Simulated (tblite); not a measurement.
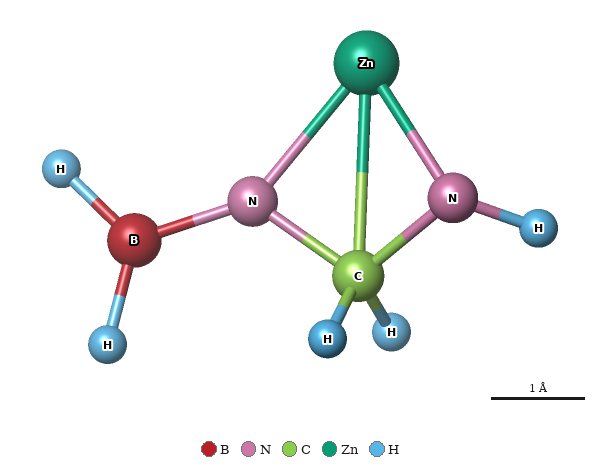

Figure 1. The input geometry (ball-and-stick view, seen at a tilt). Sticks mark near contacts. Bond lengths as drawn: B–H 1.17 to 1.18 Å, B–N 1.37 Å, C–H 1.10 to 1.11 Å, C–N 1.44 to 1.45 Å, C–Zn 2.32 Å, H–N 1.02 Å and N–Zn 1.93 to 1.94 Å.

## Property calculation of CH5BN2Zn

- system: CH5BN2Zn
- method: GFN2-xTB, R-SCC (tblite 0.8.0)

The geometry comes from this level: GFN2-xTB.

Input (job.py)
```python
import json
import numpy as np
from tblite.interface import Calculator
from tblite.interface import symbols_to_numbers

symbols = list(map(str, np.loadtxt("molecule.xyz", skiprows=2, usecols=0, dtype=str, ndmin=1)))
numbers = np.array(symbols_to_numbers(symbols))
positions = np.loadtxt("molecule.xyz", skiprows=2, usecols=(1, 2, 3), ndmin=2) / 0.5291772

def energy(solvent=None):
    tb = Calculator("GFN2-xTB", numbers, positions, charge=0, uhf=0)
    tb.set("verbosity", 0)
    if solvent:
        tb.add("gbsa-solvation", solvent)
    return tb.singlepoint()

result = energy()
solvents = ["dmso", "benzene", "chcl3", "water", "toluene", "ch2cl2", "acetone", "methanol"]
runs = [energy(s) for s in solvents]
print(f"gas phase: E = {result.get('energy'):.8f} Eh, dipole {np.linalg.norm(result.get('dipole')) * 2.541746:.3f} D")
print("solvent          dG(solv)/kJ/mol   dipole/D")
for s, x in zip(solvents, runs):
    print(f"{s:<14} {(x.get('energy') - result.get('energy')) * 2625.4996:12.4f} {np.linalg.norm(x.get('dipole')) * 2.541746:12.3f}")
out = {k: np.asarray(result.get(k)).tolist() for k in ("energy", "gradient", "charges", "dipole", "orbital-energies", "orbital-occupations")}
out.update(symbols=symbols, positions=(positions * 0.529177210903).tolist(), state_energies=[float(x.get("energy")) for x in runs], state_dipoles=[float(np.linalg.norm(x.get("dipole"))) for x in runs])
json.dump(out, open("results.json", "w"))
```

File molecule.xyz
```
10

B     -1.652040     0.798540     0.035820
N     -0.333540     0.537680    -0.230280
C      0.456670    -0.596560     0.208110
N      1.856900    -0.300470     0.066520
Zn     1.292070     1.117460    -1.108900
H     -2.163870     1.724630    -0.464810
H     -2.245810     0.099720     0.772050
H      0.152020    -1.512310    -0.332350
H      0.261540    -0.744390     1.277430
H      2.376050    -1.124300    -0.223600
```

Machine: 1 thread of Intel Xeon @ 2.50GHz (Skylake/Cascade Lake), 176 GiB of memory available, shared host.

Command:
```bash
python job.py
```

Output
```
gas phase: E = -12.29586199 Eh, dipole 2.202 D
solvent          dG(solv)/kJ/mol   dipole/D
dmso               -27.4657        2.967
benzene            -22.8875        2.317
chcl3              -25.9449        2.339
water              -15.0456        2.817
toluene            -22.8875        2.317
ch2cl2             -25.8505        2.359
acetone            -26.3931        2.712
methanol           -19.8643        2.677
```

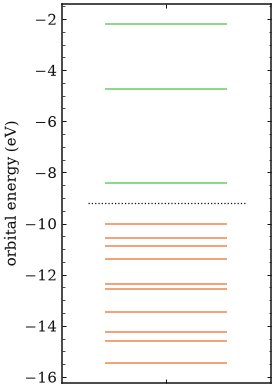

Figure 2. Orbital energies near the frontier; the dotted line parts filled from empty levels, and levels within 0.02 eV of each other stand side by side. Highest filled −10.02 eV, lowest empty −8.41 eV, 1.61 eV apart.

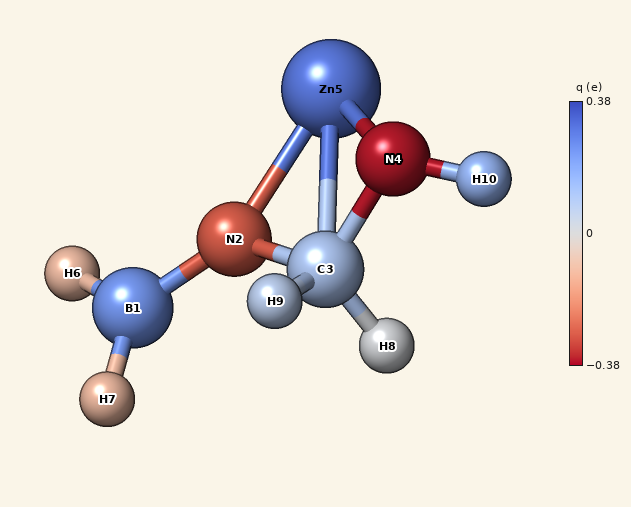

Figure 3. Mulliken charges, as the colour of each atom (ball-and-stick view, seen at a tilt; atoms are numbered from 1 in the order of the input). By element: B +0.23, N −0.36 to −0.28, C +0.10, Zn +0.29 and H −0.10 to +0.15 e.

Key numbers

```tsv
quantity	value
outcome	converged
total energy	−12.295862 hartree
basis functions	25
largest force	0.035 eV/Å
HOMO	−10.02 eV
LUMO	−8.41 eV
dipole moment	2.20 D
peak memory	0.11 GiB
```

Cost: the tblite run behind this (10 atoms in its input) took 0.22 s of wall time on one thread of Intel Xeon Platinum 8259CL (Skylake/Cascade Lake). The machine was shared with other jobs.
